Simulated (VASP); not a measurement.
# Rh under biaxial strain in the (001) plane

Wanted: the elastic response of Rh to biaxial strain in the (001) plane, with a fit that predicts a row left out.

Calculated with VASP 6.6.1; PBEsol; plane waves and PAW (Rh_pv), in the first sound run; inputs show where later runs differ.

### 1. Starting point

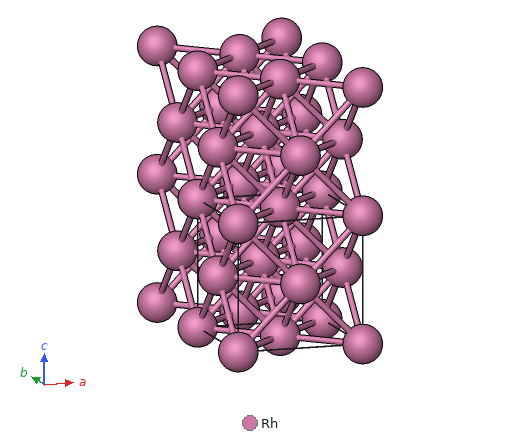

The starting structure, seen slightly off an axis (rhodium pink). 1×2×2 cells are drawn. This picture shows the conventional cell, with its axes. Some periodic images of atoms are drawn too.

As a file:

```cif
data_structure
_symmetry_space_group_name_H-M 'P 1'
_symmetry_Int_Tables_number 1
_cell_length_a 2.6870
_cell_length_b 2.6870
_cell_length_c 2.6870
_cell_angle_alpha 60.000
_cell_angle_beta 60.000
_cell_angle_gamma 60.000
_cell_volume 13.72
loop_
_atom_site_label
_atom_site_type_symbol
_atom_site_fract_x
_atom_site_fract_y
_atom_site_fract_z
_atom_site_occupancy
Rh1 Rh 0.00000 0.00000 0.00000 1
```

### 2. Relax the crystal, PBEsol

The series starts from the cell that this level prefers, so that zero strain is near zero stress.

This step took 2 runs in a row; the last is shown.

Level: PBEsol; plane waves and PAW (Rh_pv).

INCAR reads:

```
SYSTEM = Rh
PREC = Accurate
ENCUT = 450
EDIFF = 1E-07
NELM = 120
ISMEAR = 1
SIGMA = 0.15
LREAL = .FALSE.
ALGO = Normal
GGA = PS
NBANDS = 13
LASPH = .TRUE.
LORBIT = 11
LWAVE = .FALSE.
LCHARG = .FALSE.
KPAR = 8
IBRION = 2
NSW = 40
ISIF = 3
EDIFFG = -0.005
POTIM = 0.4
```

POSCAR reads:

```
Rh
1.0
    0.0000000000      1.8895210939      1.8895210939
    1.8895210939      0.0000000000      1.8895210939
    1.8895210939      1.8895210939      0.0000000000
Rh
1
Direct
    0.0000000000      0.0000000000      0.0000000000
```

KPOINTS reads:

```
Automatic mesh
0
Gamma
27 27 27
0 0 0
```

Potentials, in the order of the species: Rh_pv (PBE family, release 64).

On the command line:

```bash
$ mpirun -np 8 vasp_std
```

Output:

```text
[banner, memory and clock lines left out]
running    8 mpi-ranks, on    1 nodes
[...]
|                                                                             |
|           W    W    AA    RRRRR   N    N  II  N    N   GGGG   !!!           |
|           W    W   A  A   R    R  NN   N  II  NN   N  G    G  !!!           |
|           W    W  A    A  R    R  N N  N  II  N N  N  G       !!!           |
|           W WW W  AAAAAA  RRRRR   N  N N  II  N  N N  G  GGG   !            |
|           WW  WW  A    A  R   R   N   NN  II  N   NN  G    G                |
|           W    W  A    A  R    R  N    N  II  N    N   GGGG   !!!           |
|                                                                             |
|     For optimal performance we recommend to set                             |
|       NCORE = 2 up to number-of-cores-per-socket                            |
|     NCORE specifies how many cores store one orbital (NPAR=cpu/NCORE).      |
|     This setting can greatly improve the performance of VASP for DFT.       |
[...]
DAV:   2    -0.813822036858E+01    0.17098E-03   -0.34208E-04 14975   0.260E-01    0.158E-02
DAV:   3    -0.813821964850E+01    0.72008E-06   -0.44605E-06 16635   0.266E-02    0.892E-03
DAV:   4    -0.813822133132E+01   -0.16828E-05   -0.11474E-06 15315   0.127E-02    0.662E-04
DAV:   5    -0.813822126267E+01    0.68649E-07   -0.22624E-08 11080   0.219E-03
   2 F= -.81382213E+01 E0= -.81385719E+01  d E =0.153228E-05
 trial-energy change:    0.000002  1 .order    0.000002   -0.000005    0.000009
 step:   0.4062(harm=  0.3516)  dis= 0.00000  next Energy=    -8.138224 (dE=-0.102E-05)
[...]
N       E                     dE             d eps       ncg     rms          rms(c)
DAV:   1    -0.813828417750E+01   -0.62846E-04   -0.79021E-04 14980   0.422E-01    0.564E-02
DAV:   2    -0.813822544212E+01    0.58735E-04   -0.12057E-04 14925   0.154E-01    0.946E-03
DAV:   3    -0.813822445934E+01    0.98279E-06   -0.15658E-06 16445   0.158E-02    0.531E-03
DAV:   4    -0.813822378384E+01    0.67550E-06   -0.40300E-07 15340   0.750E-03    0.390E-04
DAV:   5    -0.813822381835E+01   -0.34512E-07   -0.78570E-09  8615   0.129E-03
   3 F= -.81382238E+01 E0= -.81385744E+01  d E =-.102339E-05
[...]
reached required accuracy - stopping structural energy minimisation
```

The job ended after 22 s (8 MPI ranks of AMD EPYC 7R43, shared host; peak memory 1.2 GiB; 2.7 min of CPU time).

The logs omit lines about the potential files and the build; timing stands in the text.

From OUTCAR (step 2):

```text
  Total        0.0009527      0.0009527      0.0009527      0.0000000      0.0000000     -0.0000000
  in kB        0.1131610      0.1131610      0.1131610      0.0000000      0.0000000     -0.0000000
  external PRESSURE =       0.1131610 kB  Pullay stress =       0.0000000 kB

 POSITION                                       TOTAL-FORCE (eV/Angst)
 -----------------------------------------------------------------------------------
     -0.00000      0.00000      0.00000        -0.000000     -0.000000      0.000000
 -----------------------------------------------------------------------------------
    total drift:                                0.000000     -0.000000      0.000000

  FREE ENERGIE OF THE ION-ELECTRON SYSTEM (eV)
  ---------------------------------------------------
  free  energy   TOTEN  =        -8.1382238183 eV

  energy  without entropy=       -8.1392757058  energy(sigma->0) =       -8.13857445

 reached required accuracy - stopping structural energy minimisation

[... 3 further parts left out ...]
[key lines of the parts left out:]
E-fermi :  12.1087
```

This run gave:

| Quantity | Value |
| --- | --- |
| energy(sigma→0) of the program | -8.1386 eV |
| stress, compression positive | xx, yy, zz 0.01, 0.01, 0.01 GPa |
| volume | 13.488 Å³ |
| ionic steps | 3 |

### 3. Strain along the normal, PBEsol

One member in full: the plane is strained by 2 %, and the strain along the normal is moved by secant steps until the normal stress is under 0.012 GPa or five steps are spent; the atoms relax at each step.

This step took 4 runs, each at a new trial strain with the atoms of the one before; the last is shown.

Level: PBEsol; plane waves and PAW (Rh_pv).

Changes to INCAR since step 2:

```diff
@@ -15,7 +15,7 @@
 LCHARG = .FALSE.
-KPAR = 8
-IBRION = 2
-NSW = 40
-ISIF = 3
-EDIFFG = -0.005
-POTIM = 0.4
+KPAR = 2
+IBRION = 1
+NSW = 25
+ISIF = 2
+EDIFFG = -0.004
+POTIM = 0.3
```

POSCAR reads:

```
Rh
1.0
    0.0000000000      1.9271156110      1.8566382810
    1.9271156110      0.0000000000      1.8566382810
    1.9271156110      1.9271156110      0.0000000000
Rh
1
Direct
    0.0000000000      0.0000000000      0.0000000000
```

KPOINTS is that of step 2.

On the command line:

```bash
$ mpirun -np 2 vasp_std
```

Output:

```text
[banner, memory and clock lines left out]
running    2 mpi-ranks, on    1 nodes
[...]
[... a notice as in an earlier step ...]

 LDA part: xc-table for (Slater+PW92), standard interpolation
 POSCAR, INCAR and KPOINTS ok, starting setup
[...]
entering main loop
       N       E                     dE             d eps       ncg     rms          rms(c)
DAV:   1     0.108042734218E+03    0.10804E+03   -0.82862E+03 38453   0.111E+03
DAV:   2    -0.739203704942E+01   -0.11543E+03   -0.11048E+03 40895   0.334E+02
DAV:   3    -0.875303433149E+01   -0.13610E+01   -0.13584E+01 45255   0.406E+01
DAV:   4    -0.875939756872E+01   -0.63632E-02   -0.63624E-02 44200   0.286E+00
[...]
DAV:  10    -0.812296844669E+01   -0.42370E-05   -0.11178E-05 45175   0.417E-02    0.744E-03
DAV:  11    -0.812296879190E+01   -0.34521E-06   -0.15864E-06 44955   0.153E-02    0.519E-04
DAV:  12    -0.812296869542E+01    0.96478E-07   -0.97446E-09 32690   0.142E-03
   1 F= -.81229687E+01 E0= -.81233103E+01  d E =-.812297E+01
 BRION: g(F)=  0.450E-62 g(S)=  0.000E+00
 reached required accuracy - stopping structural energy minimisation
```

It took 96 s on 2 MPI ranks; peak memory 0.55 GiB.

OUTCAR, selected parts (step 3):

```text
  Total       -0.7736284     -0.7736284      0.0000800      0.0000000     -0.0000000     -0.0000000
  in kB      -89.8814702    -89.8814702      0.0092921      0.0000000     -0.0000000     -0.0000000
  external PRESSURE =     -59.9178828 kB  Pullay stress =       0.0000000 kB

 POSITION                                       TOTAL-FORCE (eV/Angst)
 -----------------------------------------------------------------------------------
      0.00000      0.00000      0.00000         0.000000      0.000000      0.000000
 -----------------------------------------------------------------------------------
    total drift:                               -0.000000     -0.000000     -0.000000

  FREE ENERGIE OF THE ION-ELECTRON SYSTEM (eV)
  ---------------------------------------------------
  free  energy   TOTEN  =        -8.1229686954 eV

  energy  without entropy=       -8.1239934822  energy(sigma->0) =       -8.12331029

[... 1 part as in an earlier step ...]

[... 3 further parts left out ...]
[key lines of the parts left out:]
E-fermi :  11.6941
```

This run gave:

* energy(sigma→0) of the program: -8.1233 eV
* stress, compression positive: xx, yy, zz -8.99, -8.99, 0.00 GPa
* ionic steps: 1

### 4. The table

The other members went through these steps as far as the tables show, with the same cutoff and, step by step, the same mesh; 33 runs are not shown. The session took 1.8 core hours (wall time by ranks) on a shared machine.

| in-plane strain (%) | strain along the normal (%) | in-plane stress, tension positive (GPa) | energy above the unstrained row (meV/atom) |
| --- | --- | --- | --- |
| -2.000 | 1.792 | -11.089 | 18.498 |
| -1.500 | 1.337 | -8.113 | 10.350 |
| -1.000 | 0.888 | -5.272 | 4.604 |
| -0.500 | 0.444 | -2.575 | 1.194 |
| 0 | 0.003 | -0.008 | 0.000 |
| 0.500 | -0.433 | 2.432 | 0.920 |
| 1.000 | -0.867 | ? | ? |
| 1.500 | -1.298 | 6.930 | 8.640 |
| 2.000 | -1.730 | 8.988 | 15.260 |

### 5. A fit to the known rows

Fitting a parabola to the 8 known rows (e: strain in %) gives stress = − 0.2613 e² + 5.016 e − 0.004028 in GPa; the residuals are 0.0056 GPa r.m.s.

For the withheld row, e = 1, the fit gives 4.751 GPa.

### 6. The withheld row

The calculation gives 4.746 GPa, so the prediction is 0.005 GPa too high.

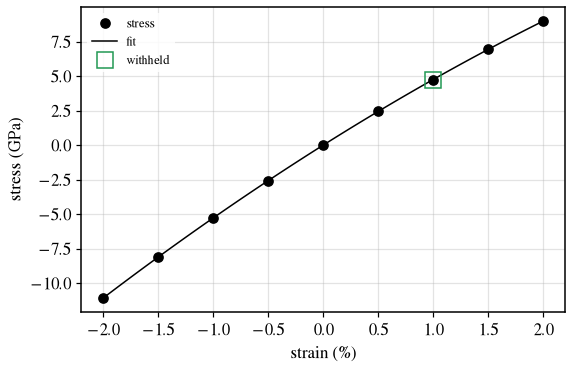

The rows, the fit and the withheld row.

Slopes at zero strain, from cubics through all rows: strain ratio -0.876, stress over strain 501 GPa.

### 7. Summary of results

| Quantity | Value |
| --- | --- |
| error of the predicted stress | 0.005 GPa |
| ratio of normal to in-plane strain | -0.876 |
| biaxial modulus | 501 GPa |

In words: As a check, the curvature of the energy gives 501 GPa for the same modulus (energy per volume = M × strain²), 0 % from the slope of the stress. The energy also has a linear term worth 0.15 GPa that the stress column lacks, a mark of the finite basis or of the smearing. These are static values: temperature and zero-point motion are left out. In a metal the slopes also depend on mesh and smearing, which were held through the series.

[Lines on the potential files, build, host, timing and source positions are cut from VASP's logs without a mark.]

[Logs are printed without paths, hosts, clocks, repeated set-up lines and the standing remarks that a program may print on its own settings, such as how far it seeks lower states.]

[Hosts, paths, dates, database ids (printed as entryN), source tags and the programs' standing remarks are cut or masked in the printed files.]

[In band tables of VASP the shares of atoms and orbitals are scaled to a sum of 1 inside the atoms' spheres.]
